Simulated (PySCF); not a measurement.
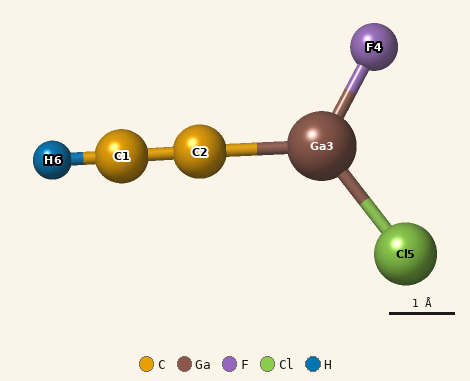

*The structure as given in the input (ball-and-stick view, seen on its broad side; atoms are numbered from 1 in the order of the input). Sticks mark near contacts.*

## C₂HClFGa: geometry relaxation (part 1 of 2)

System: C₂HClFGa, SMILES C#[C][Ga]([F])[Cl].
Method: HF/cc-pVDZ, RHF (PySCF 2.14.0).

The geometry comes from this level: PBE0-D4/def2-TZVP. Figures and captions count atoms from 1; the log counts them from 0 in places.

**The input (job.py)**
```python
# C#[C][Ga]([F])[Cl]
from pyscf import gto, scf
from pyscf.geomopt.geometric_solver import kernel as optimise

mol = gto.Mole()
mol.atom = '''
C      2.610657     0.905746     2.335135
C      0.945808     0.288561     0.907446
Ga    -1.636314    -0.640050    -1.351532
F     -3.721627    -3.061356    -0.589784
Cl    -2.280710     1.059758    -4.904028
H      4.081997     1.447152     3.602763
'''
mol.verbose = 3
mol.spin = 0
mol.basis = 'cc-pvdz'
mol.max_memory = 1860
mol.unit = 'bohr'
mol.build()

hf = scf.RHF(mol)
hf = hf.density_fit(auxbasis='def2-svp-ri')
hf.conv_tol = 1e-10
converged, mol_eq = optimise(hf, maxsteps=60, convergence_set='GAU_TIGHT')
print('converged:', converged)
print(mol_eq.tostring())

hf.reset(mol_eq)
mol = mol_eq
hf.kernel()
if not hf.converged:
    hf = hf.newton().run(hf.mo_coeff, hf.mo_occ)
etot = hf.e_tot
print('E(%s) = %.9f' % ('HF', etot))
```

Hardware: 1 thread of Arm Neoverse N1, 24 GiB of memory available, shared host.

Launch command:
```bash
OMP_NUM_THREADS=1 python job.py
```

**Log**
```
#|     Arguments passed to driver run_optimizer():      |#
convergence_set           GAU_TIGHT
customengine              <pyscf.geomopt.geometric_solver.PySCFEngine object>
maxiter                   60
----------------------------------------------------------
Custom engine selected.
Bonds will be generated from interatomic distances less than 1.20 times sum of covalent radii
18 internal coordinates being used (instead of 18 Cartesians)
Internal coordinate system (atoms numbered from 1):
Distance 1-2
Distance 1-6
Distance 2-3
Distance 3-4
Distance 3-5
Angle 2-3-5
Angle 4-3-5
LinearAngleX 2-1-6
LinearAngleY 2-1-6
LinearAngleX 1-2-3
LinearAngleY 1-2-3
Out-of-Plane 3-2-4-5
Translation-X 1-6
Translation-Y 1-6
Translation-Z 1-6
Rotation-A 1-6
Rotation-B 1-6
Rotation-C 1-6
<class 'geometric.internal.Distance'> : 5
<class 'geometric.internal.Angle'> : 2
<class 'geometric.internal.LinearAngle'> : 4
<class 'geometric.internal.OutOfPlane'> : 1
<class 'geometric.internal.TranslationX'> : 1
<class 'geometric.internal.TranslationY'> : 1
<class 'geometric.internal.TranslationZ'> : 1
<class 'geometric.internal.RotationA'> : 1
<class 'geometric.internal.RotationB'> : 1
<class 'geometric.internal.RotationC'> : 1
> ===== Optimization Info: ====
> Job type: Energy minimization
> Maximum number of optimization cycles: 60
> Initial / maximum trust radius (Angstrom): 0.100 / 0.300
> Convergence Criteria:
> Will converge when all 5 criteria are reached:
>  |Delta-E| < 1.00e-06
>  RMS-Grad  < 1.00e-05
>  Max-Grad  < 1.50e-05
>  RMS-Disp  < 4.00e-05
>  Max-Disp  < 6.00e-05
> === End Optimization Info ===

Geometry optimization cycle 1
Cartesian coordinates (Angstrom)
 Atom        New coordinates             dX        dY        dZ
   C   1.381500   0.479300   1.235700    0.000000  0.000000  0.000000
   C   0.500500   0.152700   0.480200    0.000000  0.000000  0.000000
  Ga  -0.865900  -0.338700  -0.715200    0.000000  0.000000  0.000000
   F  -1.969400  -1.620000  -0.312100    0.000000  0.000000  0.000000
  Cl  -1.206900   0.560800  -2.595100    0.000000  0.000000  0.000000
   H   2.160100   0.765800   1.906500    0.000000  0.000000  0.000000
converged SCF energy = -2559.86612008749
--------------- DFRHF_Scanner gradients ---------------
         x                y                z
0 C     0.0088316634     0.0032570991     0.0076131205
1 C    -0.0154444622    -0.0056152975    -0.0134178834
2 Ga     0.0012500308     0.0035317146    -0.0036779037
3 F     0.0031224699     0.0040368283    -0.0017769414
4 Cl     0.0016170276    -0.0054502184     0.0107477713
5 H     0.0006232706     0.0002398739     0.0005118367
----------------------------------------------
cycle 1: E = -2559.86612009  dE = -2559.87  norm(grad) = 0.0283192
Step    0 : Gradient = 1.156e-02/2.122e-02 (rms/max) Energy = -2559.8661200875
Hessian Eigenvalues: 4.50000e-02 5.00000e-02 5.00000e-02 ... 3.16417e-01 3.76249e-01 1.02031e+00

Geometry optimization cycle 2
Cartesian coordinates (Angstrom)
 Atom        New coordinates             dX        dY        dZ
   C   1.386256   0.479542   1.242082    0.004756  0.000242  0.006381
   C   0.510475   0.155486   0.490113    0.009975  0.002786  0.009913
  Ga  -0.870837  -0.340329  -0.719750   -0.004937 -0.001629 -0.004550
   F  -1.973398  -1.630026  -0.302289   -0.003998 -0.010026  0.009812
  Cl  -1.216181   0.570335  -2.623121   -0.009282  0.009535 -0.028021
   H   2.163585   0.764891   1.912965    0.003486 -0.000908  0.006465
converged SCF energy = -2559.86671460123
--------------- DFRHF_Scanner gradients ---------------
         x                y                z
0 C    -0.0016960422    -0.0006377498    -0.0014357874
1 C     0.0024378349     0.0006364408     0.0025044696
2 Ga    -0.0001583845     0.0016470334    -0.0027760086
3 F    -0.0006054448    -0.0007005222     0.0002171404
4 Cl     0.0000218833    -0.0009690707     0.0015306087
5 H     0.0000001532     0.0000238686    -0.0000404226
----------------------------------------------
cycle 2: E = -2559.8667146  dE = -0.000594514  norm(grad) = 0.00570949
Step    1 : Displace = 1.605e-02/3.102e-02 (rms/max) Trust = 1.000e-01 (=) Grad = 2.331e-03/3.553e-03 (rms/max) E (change) = -2559.8667146012 (-5.945e-04) Quality = 0.983
Hessian Eigenvalues: 4.50000e-02 5.00000e-02 5.00000e-02 ... 3.26943e-01 3.76300e-01 1.07592e+00

Geometry optimization cycle 3
Cartesian coordinates (Angstrom)
 Atom        New coordinates             dX        dY        dZ
   C   1.386332   0.480335   1.240941    0.000076  0.000793 -0.001140
   C   0.509234   0.154641   0.489608   -0.001241 -0.000846 -0.000505
  Ga  -0.871588  -0.343431  -0.716046   -0.000751 -0.003102  0.003704
   F  -1.975633  -1.631533  -0.303136   -0.002235 -0.001506 -0.000847
  Cl  -1.212431   0.573383  -2.622452    0.003750  0.003048  0.000669
   H   2.163986   0.766505   1.911086    0.000401  0.001614 -0.001880
converged SCF energy = -2559.86673659312
--------------- DFRHF_Scanner gradients ---------------
         x                y                z
0 C     0.0000714329     0.0000385935     0.0000435997
1 C     0.0000707591    -0.0001144499     0.0002800430
2 Ga     0.0002425580     0.0006057056    -0.0005920671
3 F    -0.0002301962    -0.0002299399     0.0000266722
4 Cl    -0.0001199087    -0.0002871786     0.0002730410
5 H    -0.0000346450    -0.0000127307    -0.0000312889
----------------------------------------------
cycle 3: E = -2559.86673659  dE = -2.19919e-05  norm(grad) = 0.00107777
Step    2 : Displace = 3.327e-03/4.895e-03 (rms/max) Trust = 1.414e-01 (+) Grad = 4.400e-04/8.811e-04 (rms/max) E (change) = -2559.8667365931 (-2.199e-05) Quality = 1.251
Hessian Eigenvalues: 4.50000e-02 5.00000e-02 5.00000e-02 ... 3.17454e-01 3.76305e-01 1.13580e+00

Geometry optimization cycle 4
Cartesian coordinates (Angstrom)
 Atom        New coordinates             dX        dY        dZ
   C   1.386098   0.480819   1.239842   -0.000235  0.000484 -0.001099
   C   0.508607   0.154171   0.489425   -0.000627 -0.000469 -0.000182
  Ga  -0.872511  -0.345613  -0.713954   -0.000923 -0.002183  0.002092
   F  -1.977478  -1.632827  -0.303784   -0.001845 -0.001295 -0.000648
  Cl  -1.208970   0.575518  -2.620811    0.003461  0.002135  0.001641
   H   2.164154   0.767833   1.909283    0.000168  0.001328 -0.001803
converged SCF energy = -2559.8667395425
--------------- DFRHF_Scanner gradients ---------------
         x                y                z
0 C    -0.0000237663     0.0000069466    -0.0000457748
1 C    -0.0000641156    -0.0000636204     0.0000069181
2 Ga     0.0002189138     0.0000801681     0.0001920883
3 F    -0.0000329879     0.0000155807    -0.0000724897
4 Cl    -0.0001055695    -0.0000326103    -0.0001016252
5 H     0.0000075255    -0.0000064647     0.0000208833
----------------------------------------------
cycle 4: E = -2559.86673954  dE = -2.94937e-06  norm(grad) = 0.000363069
Step    3 : Displace = 2.643e-03/4.375e-03 (rms/max) Trust = 2.000e-01 (+) Grad = 1.482e-04/3.021e-04 (rms/max) E (change) = -2559.8667395425 (-2.949e-06) Quality = 1.150
Hessian Eigenvalues: 4.50006e-02 5.00000e-02 5.00000e-02 ... 3.31011e-01 3.77077e-01 1.13613e+00

Geometry optimization cycle 5
Cartesian coordinates (Angstrom)
 Atom        New coordinates             dX        dY        dZ
   C   1.385927   0.480887   1.239491   -0.000171  0.000069 -0.000350
   C   0.508307   0.153948   0.489291   -0.000300 -0.000224 -0.000135
  Ga  -0.873074  -0.346340  -0.713748   -0.000563 -0.000726  0.000207
   F  -1.977931  -1.633453  -0.303404   -0.000453 -0.000626  0.000381
  Cl  -1.207456   0.576551  -2.620192    0.001514  0.001033  0.000620
   H   2.164127   0.768307   1.908561   -0.000027  0.000474 -0.000722
converged SCF energy = -2559.86674006467
--------------- DFRHF_Scanner gradients ---------------
         x                y                z
0 C     0.0000466343     0.0000250174     0.0000271990
1 C    -0.0000986339    -0.0000459532    -0.0000656656
2 Ga     0.0001135068    -0.0000187037     0.0001824748
3 F     0.0000000162     0.0000323203    -0.0000470734
4 Cl    -0.0000594855     0.0000140802    -0.0001044339
5 H    -0.0000020379    -0.0000067610     0.0000074991
----------------------------------------------
cycle 5: E = -2559.86674006  dE = -5.22168e-07  norm(grad) = 0.00029023
Step    4 : Displace = 1.036e-03/1.930e-03 (rms/max) Trust = 2.828e-01 (+) Grad = 1.185e-04/2.157e-04 (rms/max) E (change) = -2559.8667400647 (-5.222e-07) Quality = 1.433
Hessian Eigenvalues: 4.50032e-02 5.00000e-02 5.00000e-02 ... 3.22924e-01 3.76987e-01 1.15281e+00

Geometry optimization cycle 6
Cartesian coordinates (Angstrom)
 Atom        New coordinates             dX        dY        dZ
   C   1.385725   0.480867   1.239219   -0.000202 -0.000021 -0.000272
   C   0.508009   0.153809   0.489212   -0.000298 -0.000138 -0.000079
  Ga  -0.873665  -0.346636  -0.713729   -0.000591 -0.000296  0.000018
   F  -1.978068  -1.634006  -0.302951   -0.000137 -0.000552  0.000453
  Cl  -1.206202   0.577282  -2.619706    0.001253  0.000731  0.000486
   H   2.164102   0.768583   1.907954   -0.000025  0.000276 -0.000606
converged SCF energy = -2559.8667402581
--------------- DFRHF_Scanner gradients ---------------
         x                y                z
0 C     0.0000045762    -0.0000009597     0.0000059584
1 C    -0.0000102797    -0.0000030332    -0.0000226728
2 Ga    -0.0000037261    -0.0000103778     0.0000468576
3 F     0.0000099745     0.0000063842    -0.0000080384
4 Cl    -0.0000016454     0.0000075145    -0.0000245593
5 H     0.0000011004     0.0000004720     0.0000024546
----------------------------------------------
cycle 6: E = -2559.86674026  dE = -1.93439e-07  norm(grad) = 6.22749e-05
Step    5 : Displace = 8.146e-04/1.526e-03 (rms/max) Trust = 3.000e-01 (+) Grad = 2.542e-05/4.814e-05 (rms/max) E (change) = -2559.8667402581 (-1.934e-07) Quality = 1.049
Hessian Eigenvalues: 4.54648e-02 5.00000e-02 5.00000e-02 ... 3.20446e-01 3.76977e-01 1.14998e+00

Geometry optimization cycle 7
Cartesian coordinates (Angstrom)
 Atom        New coordinates             dX        dY        dZ
   C   1.385698   0.480867   1.239221   -0.000027  0.000001  0.000002
   C   0.508088   0.153675   0.489155    0.000079 -0.000134 -0.000057
  Ga  -0.873419  -0.346932  -0.713978    0.000246 -0.000296 -0.000248
   F  -1.978206  -1.633877  -0.302804   -0.000137  0.000128  0.000147
  Cl  -1.206257   0.577450  -2.619580   -0.000054  0.000167  0.000126
   H   2.163996   0.768717   1.907985   -0.000106  0.000134  0.000031
converged SCF energy = -2559.86674025227
--------------- DFRHF_Scanner gradients ---------------
         x                y                z
0 C    -0.0000022424    -0.0000028856     0.0000036792
1 C    -0.0000040088     0.0000145874     0.0000016362
2 Ga     0.0000161404    -0.0000266022    -0.0000159862
3 F    -0.0000064089     0.0000076498     0.0000063958
4 Cl    -0.0000041137     0.0000076619     0.0000055645
5 H     0.0000006334    -0.0000004113    -0.0000012894
----------------------------------------------
cycle 7: E = -2559.86674025  dE = 5.83213e-09  norm(grad) = 4.16113e-05
Step    6 : Displace = 2.490e-04/4.578e-04 (rms/max) Trust = 3.000e-01 (=) Grad = 1.699e-05/3.498e-05 (rms/max) E (change) = -2559.8667402523 (+5.832e-09) Quality = -0.508
Hessian Eigenvalues: 4.99999e-02 5.00000e-02 5.00000e-02 ... 3.17578e-01 3.76903e-01 1.14759e+00
```

The PySCF run behind this (6 atoms in its input) took 27 s of wall time on one thread of Arm Neoverse N1. The machine was shared with other jobs.
